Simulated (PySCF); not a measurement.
```xyz
4
charge 0, multiplicity 1
As   -0.1527    0.0000   -0.0854
N    -1.5600    0.0000   -0.8730
F     0.2718    0.0000    1.5693
F     1.4797    0.0000   -0.5892
```

Computed geometry: PBE0/def2-TZVP optimisation.

What structure does this define?

Formula AsNF₂. The point group is C2v. All atoms lie on one plane.

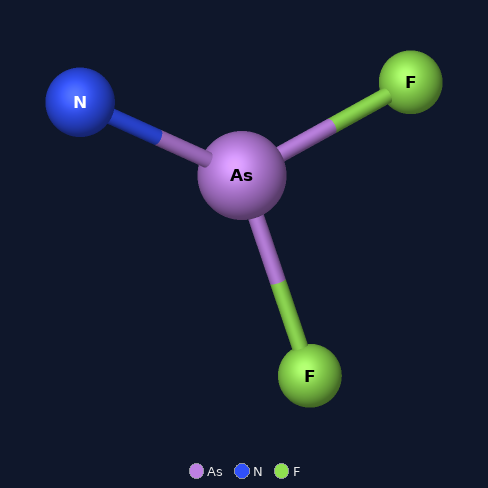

Cost: the calculation behind this (4 atoms in its input) took 46 s of wall time on 4 threads (processor not recorded).
